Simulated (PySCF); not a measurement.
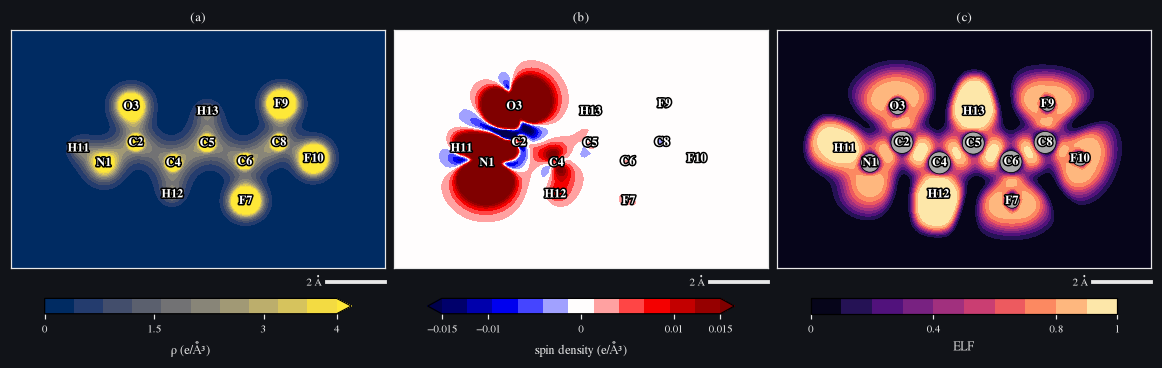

*C5H3F3NO (SMILES [NH]C(=O)/C=C/C(F)=C(F)F) (doublet). (a) electron density; (b) spin density; (c) ELF on the molecular plane. Grey discs cover the atomic cores in the ELF map.*

Geometry: GFN2-xTB.

Computed with UKS B3LYP, pcH-1 on C F H N O, non-relativistic, mean-field spin-orbit, GIAO in PySCF 2.14.0, density-fitted response routines.

```xyz
13

N     2.6146    1.8929    0.4391
C     1.7459    0.9784    0.7577
O     1.9182    0.4369    1.8678
C     0.6705    0.6685   -0.1843
C    -0.2490   -0.2637    0.0979
C    -1.3263   -0.6102   -0.7911
F    -1.4057    0.0445   -1.9628
C    -2.2553   -1.5419   -0.5308
F    -2.2774   -2.2484    0.5864
F    -3.2512   -1.8792   -1.3254
H     3.3535    2.0964    1.1000
H     0.6690    1.2312   -1.1051
H    -0.2113   -0.8049    1.0330
```

What do the fields say about this system?

The section cuts through N, C, O, F and H sites.
C–O (1.25 Å): ρ is about 3 e/Å³ halfway; the ELF peaks at about 0.85 between the atoms, as expected for a short, strongly polar bond.
C–N (1.30 Å): ρ is about 2.6 e/Å³ halfway; the ELF peaks at about 0.90 between the atoms; a covalent bond.
C–F (1.32 Å): ρ is about 2.5 e/Å³ halfway; the ELF peaks at about 0.85 between the atoms; a shared but strongly polarised pair.
C–C (1.34 Å): the density is about 2.3 e/Å³ at the midpoint; the ELF peaks at about 0.95 between the atoms (a multiple bond).
N–H (1.01 Å): ρ is about 2.9 e/Å³ halfway; the ELF climbs to about 1 towards the hydrogen, as it does in any bond to H: an ordinary covalent bond to hydrogen.
The ELF also peaks beside F7, N1, F9 and O3, away from the bonds: non-bonding electrons, paired or unpaired.
The unpaired spin (1 electron) lies mostly on N1 (about 0.5) and O3 (about 0.5), in electrons by Hirshfeld's partition.

The PySCF run behind this (13 atoms in its input) took 97 s on one thread of Arm Neoverse V1, with a peak memory of 1 GiB. The host was shared, so the time is rough.
